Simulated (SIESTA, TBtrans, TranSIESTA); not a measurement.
# Ir(111) with the stacking steps -: electron transport, part 4 of 4

A study of how the conductance of Ir(111) with the stacking steps - changes with the level of theory. The current runs along the third cell vector; the first and last atoms are layers of the leads.

SIESTA 5.4.2, TranSIESTA 5.4.2 and TBtrans 5.4.2; PBE, numerical atomic orbitals (DZP), PseudoDojo norm-conserving files converted to PSML; other levels are named step by step (the session's first sound run).

So far, transmission at the Fermi level: step 4 (T(E) at 0 V, case PBE, DZP) 1.37; step 6 (case basis SZ) 1.54; step 8 (case periodic cell) 1.37; step 10 (LDA PseudoDojo norm-conserving, case functional LDA) 1.37; step 12 (case basis SZP) 1.35.

### 15. Self-consistent junction, 0 V, case mesh cutoff 20 Ry

This step: PBE, numerical atomic orbitals (DZP), PseudoDojo norm-conserving files converted to PSML; open system by non-equilibrium Green functions (TranSIESTA 5.4.2).

System of this step: Ir(111) with the stacking steps -. The cell holds 14 atoms: 14 Ir. Cell: a = 2.737 Å, b = 2.737 Å, c = 31.281 Å, α = 90.0°, β = 90.0°, γ = 60.0°. Regions: left electrode layer, 3 atoms (3 Ir); scattering region, 8 atoms (8 Ir); right electrode layer, 3 atoms (3 Ir). The structure's axis is c.

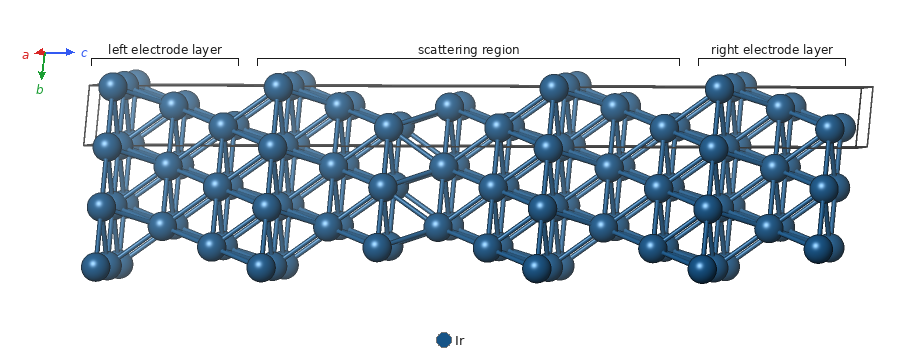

The cell of this step (iridium blue). 2×3×1 cells are drawn. Some periodic images of atoms are drawn too.

Changed here: mesh cutoff 20 Ry. The electrode was run again at this level first.

DEV.fdf reads:

```
SystemLabel DEV
NumberOfAtoms 14
NumberOfSpecies 1
%block ChemicalSpeciesLabel
  1 77 Ir
%endblock ChemicalSpeciesLabel
LatticeConstant 1.0 Ang
%block LatticeVectors
  2.736503 0.000000 0.000000
  1.368252 2.369881 0.000000
  0.000000 0.000000 31.280838
%endblock LatticeVectors
AtomicCoordinatesFormat Ang
%block AtomicCoordinatesAndAtomicSpecies
  0.000000 0.000000 1.117173 1
  1.368252 0.789960 3.351518 1
  2.736503 1.579921 5.585864 1
  0.000000 0.000000 7.820209 1
  1.368252 0.789960 10.054555 1
  2.736503 1.579921 12.288900 1
  1.368252 0.789960 14.523246 1
  2.736503 1.579921 16.757592 1
  0.000000 0.000000 18.991937 1
  1.368252 0.789960 21.226283 1
  2.736503 1.579921 23.460628 1
  0.000000 0.000000 25.694974 1
  1.368252 0.789960 27.929319 1
  2.736503 1.579921 30.163665 1
%endblock AtomicCoordinatesAndAtomicSpecies
XC.Functional GGA
XC.Authors PBE
PAO.BasisSize DZP
PAO.EnergyShift 0.01 Ry
PAO.SplitNorm 0.15
Mesh.Cutoff 20 Ry
ElectronicTemperature 300 K
Spin non-polarized
MaxSCFIterations 100
SCF.MustConverge true
SCF.DM.Tolerance 0.002
SCF.H.Tolerance 0.03 eV
TS.SCF.DM.Tolerance 0.0001
TS.SCF.H.Tolerance 2.205e-04 Ry
SCF.Mixer.Method Pulay
SCF.Mixer.Weight 0.05
SCF.Mixer.History 10
WriteMullikenPop 1
%block kgrid.MonkhorstPack
  10 0 0 0.0
  0 10 0 0.0
  0 0 2 0.0
%endblock kgrid.MonkhorstPack
%block TS.Elecs
  Left
  Right
%endblock TS.Elecs
%block TS.Elec.Left
  HS ELEC.TSHS
  DM-init bulk
  chemical-potential Left
  semi-inf-direction -A3
  electrode-position 1
  bulk true
  Eta 0.0001 eV
  Out-of-core true
  tbt.Out-of-core false
%endblock TS.Elec.Left
%block TS.Elec.Right
  HS ELEC.TSHS
  DM-init bulk
  chemical-potential Right
  semi-inf-direction +A3
  electrode-position end -1
  bulk true
  Eta 0.0001 eV
  Out-of-core true
  tbt.Out-of-core false
%endblock TS.Elec.Right
%block TS.ChemPots
  Left
  Right
%endblock TS.ChemPots
%block TS.ChemPot.Left
  mu V/2
  contour.eq
    begin
      C-Left
      T-Left
    end
%endblock TS.ChemPot.Left
%block TS.Contour.C-Left
  part circle
  from -120.0 eV + V/2 to -10 kT + V/2
  points 40
  method g-legendre
%endblock TS.Contour.C-Left
%block TS.Contour.T-Left
  part tail
  from prev to inf
  points 10
  method g-fermi
%endblock TS.Contour.T-Left
%block TS.ChemPot.Right
  mu -V/2
  contour.eq
    begin
      C-Right
      T-Right
    end
%endblock TS.ChemPot.Right
%block TS.Contour.C-Right
  part circle
  from -120.0 eV - V/2 to -10 kT - V/2
  points 40
  method g-legendre
%endblock TS.Contour.C-Right
%block TS.Contour.T-Right
  part tail
  from prev to inf
  points 10
  method g-fermi
%endblock TS.Contour.T-Right
TS.Elecs.Neglect.Principal true
TS.Contours.Eq.Pole 2.5 eV
%block TS.Contours.nEq
  neq
%endblock TS.Contours.nEq
%block TS.Contour.nEq.neq
  part line
  from -|V|/2 - 5 kT to |V|/2 + 5 kT
  delta 0.02 eV
  method mid-rule
%endblock TS.Contour.nEq.neq
Diag.ParallelOverK true
SaveElectrostaticPotential true
DM.UseSaveDM true
SolutionMethod transiesta
TS.Voltage 0 eV
TS.SCF.dQ.Converge false
TS.Contours.nEq.Eta 0.005 eV
```

Run with:

```bash
$ OMP_NUM_THREADS=1 mpirun -n 4 siesta DEV.fdf > dzp.v0.scf0.out
```

The log of the run:

```text
[set-up: chosen lines alone; mixer, timer, moment and ruler lines and repeats of a warning are left out throughout]
                           *  WELCOME TO SIESTA  *
reinit: Reading from file DEV.fdf
reinit: System Label: DEV
Semicore shell(s) with  8 electrons included in the valence for Ir
# WARNING: This information might be incomplete!
siesta: System type = bulk
initatomlists: Number of atoms, orbitals, and projectors:     14   266   448
redata: Spin configuration                          = none
redata: Mesh Cutoff                                 =    20.0000 Ry
redata: Max. number of SCF Iter                     =      100
Total number of electrons:   238.000000
siesta: k-grid: Number of k-points = 116
Electrode: Left has very few k-points in the semi-infinite direction, at least 20 is recommended.
ts: Voltage                                         =    0.0000 Volts
ts: Electronic temperature                          =  300.000000 K
ts: Solution method                                 =    BTD
ts:           >> Electrodes <<
ts: >> Left
ts:   Semi-infinite direction for electrode         = negative wrt. E3
ts:   Chemical shift                                =    0.000000 eV
ts:   Electronic temperature                        =  300.000000 K
ts:   Bulk H, S in electrode region                 =    T
ts: >> Right
ts:   Semi-infinite direction for electrode         = positive wrt. E3
ts:   Chemical shift                                =    0.000000 eV
ts:   Electronic temperature                        =  300.000000 K
ts:   Bulk H, S in electrode region                 =    T
ts:            >> Residual contour <<
ts:    Number of poles                              =   16
ts:          >> Equilibrium contour <<
 Left principal cell is perfect!
 Right principal cell is perfect!
Attempting to read DM, EDM from TSDE file... Failed...
Attempting to read DM from file... Failed...
transiesta: Initialization run using siesta
InitMesh: MESH = 8 x 8 x 90 = 5760
InitMesh: Mesh cutoff (required, used) =    20.000    22.879 Ry
[...]
iscf     Eharris(eV)        E_KS(eV)     FreeEng(eV)     dDmax    Ef(eV) dHmax(eV)
   scf:    1   -44136.758161   -43856.118082   -43856.143593  3.578936  0.665946 29.389259
   scf:    2   -43410.955417   -43725.209063   -43725.232970  0.388616  0.324854200.144566
   scf:    3   -43844.384137   -43854.900557   -43854.924304  0.315172  0.641388 52.218900
   scf:    4   -43841.192149   -43853.507932   -43853.531347  0.110831  0.532318 74.607989
   scf:    5   -43852.101460   -43853.825274   -43853.848493  0.026004  0.468240 79.276754
   scf:    6   -43872.875330   -43864.477978   -43864.501736  0.133282 -0.124191 63.531071
   scf:    7   -43878.635845   -43872.242779   -43872.267363  0.124587 -0.721128 53.427267
   scf:    8   -43888.355878   -43881.433146   -43881.461396  0.211302 -1.807425 29.366101
   scf:    9   -43885.183076   -43884.578778   -43884.607884  0.105136 -2.332306  2.101755
   scf:   10   -43884.740869   -43884.765840   -43884.794848  0.071541 -2.676386  3.099226
   scf:   11   -43884.796991   -43884.792569   -43884.821779  0.005942 -2.695901  2.157397
   scf:   12   -43884.815814   -43884.809841   -43884.838969  0.003812 -2.696787  0.388822
   scf:   13   -43884.815001   -43884.813716   -43884.842865  0.003922 -2.701056  0.968526
   scf:   14   -43884.831699   -43884.824742   -43884.853916  0.012077 -2.750791  0.148092
   scf:   15   -43884.826363   -43884.825655   -43884.854860  0.002431 -2.754634  0.110886
   scf:   16   -43884.826482   -43884.826131   -43884.855353  0.001860 -2.760588  0.086883
   scf:   17   -43884.826442   -43884.826300   -43884.855531  0.001097 -2.761787  0.034051
   scf:   18   -43884.826694   -43884.826525   -43884.855773  0.002255 -2.760370  0.078829
   scf:   19   -43884.826737   -43884.826652   -43884.855922  0.002041 -2.767218  0.046621
   scf:   20   -43884.826661   -43884.826657   -43884.855927  0.000432 -2.767423  0.046510
   scf:   21   -43884.826663   -43884.826661   -43884.855931  0.000237 -2.768486  0.022620
SCF Convergence by DM+H criterion
max |DM_out - DM_in|         :     0.0002372770
max |H_out - H_in|      (eV) :     0.0226203216
SCF cycle converged after 21 iterations
[...]
*  WELCOME TO TRANSIESTA  *
[...]
transiesta: Initializing bulk DM in electrodes.
[...]
transiesta: Charge distribution, target =    238.00000
Total charge                  [Q]  :    238.19812
Device                        [D]  :    135.96333
Left                          [E1] :    50.56368
Left                 / device [C1] :     0.28369
Right                         [E2] :    50.56368
Right                / device [C2] :     0.38742
Other                         [O]  :      0.43632
Excess charge                [dQ]  :  1.98120E-01
ts-q:         D        E1        C1        E2        C2         dQ
ts-q:   135.823    50.564     0.365    50.564     0.332  0.842E-01
[...]
iscf     Eharris(eV)        E_KS(eV)     FreeEng(eV)     dDmax    Ef(eV) dHmax(eV)
ts-scf:    1   -50048.199579   -50061.809181   -50061.809181  0.294307 -2.768486  9.571391
[... further lines left out ...]
ts-q:   135.628    50.564     0.385    50.564     0.352 -0.718E-01
ts-scf:   12   -50065.356303   -50065.405462   -50065.405462  0.005804 -2.768486  1.307405
ts-q:   135.654    50.564     0.385    50.564     0.351 -0.464E-01
ts-scf:   13   -50065.675270   -50065.524901   -50065.524901  0.006356 -2.768486  0.064040
ts-q:   135.658    50.564     0.385    50.564     0.350 -0.429E-01
ts-scf:   14   -50065.549265   -50065.534678   -50065.534678  0.002856 -2.768486  0.090566
ts-q:   135.657    50.564     0.385    50.564     0.350 -0.448E-01
ts-scf:   15   -50065.422143   -50065.479778   -50065.479778  0.002149 -2.768486  0.041204
ts-q:   135.661    50.564     0.384    50.564     0.349 -0.421E-01
ts-scf:   16   -50065.278612   -50065.377341   -50065.377341  0.003236 -2.768486  0.080804
ts-q:   135.661    50.564     0.383    50.564     0.348 -0.441E-01
ts-scf:   17   -50065.129035   -50065.254628   -50065.254628  0.000998 -2.768486  0.018692
ts-q:   135.662    50.564     0.383    50.564     0.348 -0.440E-01
ts-scf:   18   -50065.203673   -50065.229117   -50065.229117  0.000584 -2.768486  0.015825
ts-q:   135.662    50.564     0.382    50.564     0.348 -0.441E-01
ts-scf:   19   -50065.190813   -50065.210022   -50065.210022  0.000176 -2.768486  0.011578
ts-q:   135.662    50.564     0.382    50.564     0.348 -0.441E-01
ts-scf:   20   -50065.186800   -50065.198424   -50065.198424  0.000104 -2.768486  0.010164
ts-q:   135.662    50.564     0.382    50.564     0.348 -0.442E-01
ts-scf:   21   -50065.204048   -50065.201301   -50065.201301  0.000148 -2.768486  0.007241
ts-q:   135.662    50.564     0.382    50.564     0.348 -0.442E-01
ts-scf:   22   -50065.202290   -50065.201795   -50065.201795  0.000111 -2.768486  0.001963
ts-q:   135.662    50.564     0.382    50.564     0.348 -0.442E-01
ts-scf:   23   -50065.197920   -50065.199840   -50065.199840  0.000051 -2.768486  0.001416
SCF Convergence by DM+H criterion
max |DM_out - DM_in|         :     0.0000508864
max |H_out - H_in|      (eV) :     0.0014162545
     Q(TS) - Q(dev)          :    -0.0442110424
SCF cycle converged after 23 iterations
[...]
siesta: E_KS(eV) =           -43869.0885
[...]
Max   54.357478    constrained
[...]
Max   33.891957    constrained
[...]
transiesta: Charge distribution, target =    238.00000
Total charge                  [Q]  :    237.95579
Device                        [D]  :    135.66191
Left                          [E1] :    50.56368
Left                 / device [C1] :     0.38234
Right                         [E2] :    50.56368
Right                / device [C2] :     0.34786
Other                         [O]  :      0.43632
Excess charge                [dQ]  : -4.42110E-02
[...]
siesta: Final energy (eV):
siesta:  Band Struct. =   -7916.591915
siesta:       Kinetic =   12247.492445
siesta:       Hartree =    5312.340282
siesta:         Edftu =       0.000000
siesta:       Eso     =       0.000000
siesta:    Ext. field =       0.000000
siesta:         Exch. =   -7817.989980
siesta:         Corr. =    -520.996447
siesta:     Bulk bias =       0.000000
siesta:   Exch.-corr. =   -8338.986427
siesta:  Ion-electron =  -24864.203071
siesta:       Ion-ion =  -28225.731699
siesta:       Ekinion =       0.000000
siesta: D3 dispersion =       0.000000
siesta:         Total =  -43869.088470
ts:         E-dN  =       0.000000
ts:     Band Stru =   -4525.569975
ts:       Kinetic =    7008.723090
ts:      Ion-elec =  -25821.545086
ts:         Total =  -50065.199840
siesta:         Fermi =      -2.768486
siesta: Atomic forces (eV/Ang):
siesta:      1    0.006794    0.003921   -1.971684
siesta:      2   -0.074208   -0.042890   54.082736
siesta:      3    0.120207    0.069449   -9.126004
siesta:      4    0.007467    0.004311    1.132438
siesta:      5   -0.066779   -0.038603   26.154606
siesta:      6    0.104173    0.060196   -2.003384
siesta:      7   -0.059507   -0.034409   33.891957
siesta:      8    0.081988    0.047391  -33.809021
siesta:      9    0.000924    0.000533    0.203678
siesta:     10   -0.051582   -0.029829  -27.182031
siesta:     11    0.141005    0.081463   -0.762098
siesta:     12    0.007960    0.004596    9.039119
siesta:     13   -0.068722   -0.039726  -54.357478
siesta:     14    0.122433    0.070740    2.810118
siesta: ----------------------------------------
siesta:    Tot    0.272152    0.157143   -1.897048
[...]
WARNING: BASIS_ENTHALPY and BASIS_HARRIS_ENTHALPY files are deprecated. They will be removed in future releases.
[...]
Mulliken Atomic Populations:
Atom #   charge [q] valence [e]  Species
     1    -0.178910   17.178910  Ir
     2     0.240700   16.759300  Ir
     3    -0.034796   17.034796  Ir
     4    -0.258227   17.258227  Ir
     5     0.339339   16.660661  Ir
     6    -0.195998   17.195998  Ir
     7     0.055563   16.944437  Ir
     8     0.110608   16.889392  Ir
     9    -0.265951   17.265951  Ir
    10     0.334024   16.665976  Ir
    11    -0.146369   17.146369  Ir
    12    -0.135533   17.135533  Ir
    13     0.240746   16.759254  Ir
    14    -0.060984   17.060984  Ir
--------------------
 Total     0.044211
[...]
Job completed
Job completed
```

It took 1.9 min on 4 MPI ranks of Arm Neoverse V2, shared host; peak memory 0.76 GiB.

The run finished; it serves as a test, and its numbers are not taken as the result.

The two runs compared:

```csv
quantity,this run,sound run,difference
excess charge of the open region (e),-0.0442,9.250e-4,-0.0451
```

One result that differs is the excess charge of the open region, -0.0442 e against 9.3e-4 e.

### 16. T(E) at 0 V, case mesh cutoff 20 Ry

This step: PBE, numerical atomic orbitals (DZP), PseudoDojo norm-conserving files converted to PSML; open system by non-equilibrium Green functions (TBtrans 5.4.2).

TBT.fdf reads:

```
TS.Voltage 0 eV
%block TBT.k
  18 0 0 0.0
  0 18 0 0.0
  0 0 1 0.0
%endblock TBT.k
%block TBT.Contour.line
  from -1.02 eV to 1.02 eV
  delta 0.04 eV
  method mid-rule
%endblock TBT.Contour.line
TBT.T.Bulk true
TBT.DOS.Gf true
TBT.T.Eig 0
TBT.Elecs.Eta 0.0001 eV
%include DEV.fdf
```

Run with:

```bash
$ OMP_NUM_THREADS=1 mpirun -n 4 tbtrans TBT.fdf > dzp.v0.tbt0.out
```

The log of the run:

```text
[set-up: chosen lines alone; mixer, timer, moment and ruler lines and repeats of a warning are left out throughout]
                           *  WELCOME TO TBtrans  *
reinit: Reading from file TBT.fdf
reinit: System Label: DEV
tbt: Number of transport k-points = 164
tbt: Electronic temperature (reference)             =  300.0000 K
tbt: No applied bias
tbt:           >> Electrodes <<
tbt: >> Left
tbt:   Chemical shift                               =    0.000000 eV
tbt:   Electronic temperature                       =  300.000000 K
tbt:   Electrode self-energy imaginary Eta          =  0.1000E-03 eV
tbt: >> Right
tbt:   Chemical shift                               =    0.000000 eV
tbt:   Electronic temperature                       =  300.000000 K
tbt:   Electrode self-energy imaginary Eta          =  0.1000E-03 eV
ts:              >> TBtrans contour <<
 Left principal cell is perfect!
 Right principal cell is perfect!
Region (8): [A]-device
  [ 4 -- 11 ]
  [ 1 -- 3 ]
  [ 4 -- 5 ]
  [ 12 -- 14 ]
  [ 10 -- 11 ]
Region (5): [TRI] device region
tbt: [memory] sum of electrode and sparse: 7.843 MB
tbt: Estimated file size of DEV.TBT.nc: 8.592 MB
[...]
Currents (ensure entire Fermi function window):
Left -> Right, V [V] / I [A]:  0.00000     V /  0.00000     A
Left -> Right, V [V] / P [W]:  0.00000     V /  0.00000     W
```

Wall time 44 s (4 MPI ranks); peak memory 0.21 GiB.

The run finished; it serves as a test, and its numbers are not taken as the result.

The two runs compared:

```csv
quantity,this run,sound run,difference
transmission at the Fermi level,0.36264,1.3685,-1.01
open channels of the lead,0.89425,1.6903,-0.796
conductance (G₀),0.37467,1.3524,-0.978
conductance per area (S/m²),4.476e14,1.616e15,-1.2e15
```

The two runs differ clearly in the transmission at the Fermi level: 0.363 against 1.37.

### 17. Outcome

| Quantity | Value |
| --- | --- |
| conductance, PBE, DZP | 1.35 G₀ |
| conductance, basis SZ | 1.53 G₀ |
| conductance, periodic cell | 1.35 G₀ |
| conductance, functional LDA | 1.36 G₀ |
| conductance, basis SZP | 1.33 G₀ |

In words: The conductance is 1.35 G0 by PBE, DZP and spans 1.33 (basis SZP) to 1.53 G0 (basis SZ) over the 5 levels of the ladder counted here; side tests aren't counted. So the choice moves it by 15 %; the share of each level's own lead channels that is reflected runs from 18 to 20 %. In the case PBE, DZP the junction passes 82 % of what the lead's channels allow. Among rungs that give a conductance the cost spans 2.5 to 11 core-minutes on shared hosts, where costs within about 30 % count as alike and the number of cycles enters too; among the ladder's rungs the cheapest within 10 % of the conductance by PBE, DZP is basis SZP, a match at the Fermi level that need not hold over the whole curve. The geometry stands as built, unrelaxed. The transverse mesh and the energy step were not refined, so the conductance is not shown to be converged. TranSIESTA warns that the electrodes have fewer than the 20 k-points along the current that it recommends. Spin-orbit coupling is left out. Of the session's 19 records, 4 are not shown: repeated electrode runs and relaxations, cycles of the same form as earlier ones, some side tests of settings, or summaries that rest on unsound runs.

[Logs are printed without paths, hosts, clocks, repeated set-up lines and the standing remarks that a program may print on its own settings, such as how far it seeks lower states.]

[Hosts, paths, dates, database ids (printed as entryN), source tags and the programs' standing remarks are cut or masked in the printed files.]

[The hand estimate by Mott's formula is printed only where it lies within 25 % of the full integral.]
